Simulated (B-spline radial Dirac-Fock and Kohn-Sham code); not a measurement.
No³⁺, configuration [Rn] 5f13, inside a Watson sphere of charge −3 and radius 1.6 Å that stands in for a crystal. Method: the impulse approximation on the Dirac–Fock momentum density (average of configuration) (computed with a radial B-spline solver).

A figure with this caption is to be made: «The total Compton profile J(pz).» What will it show?

J(0) = 9.43 a.u.⁻¹; the profile falls to half at pz ≈ 3.0 a.u. and is 6.02 at 2 a.u. and 3.52 at 4 a.u. Its area over all pz is the number of electrons, 99.

Here it is:

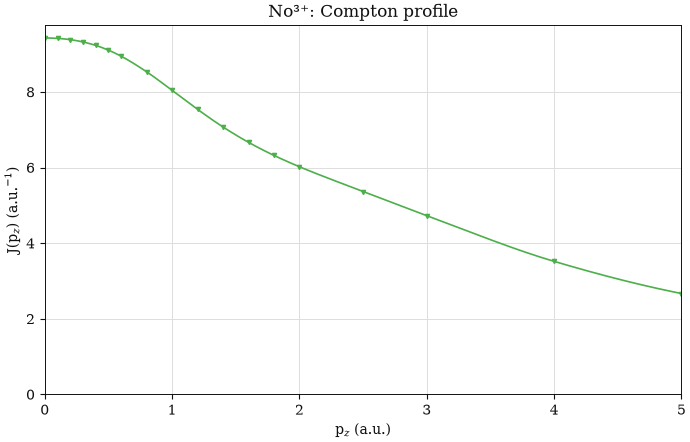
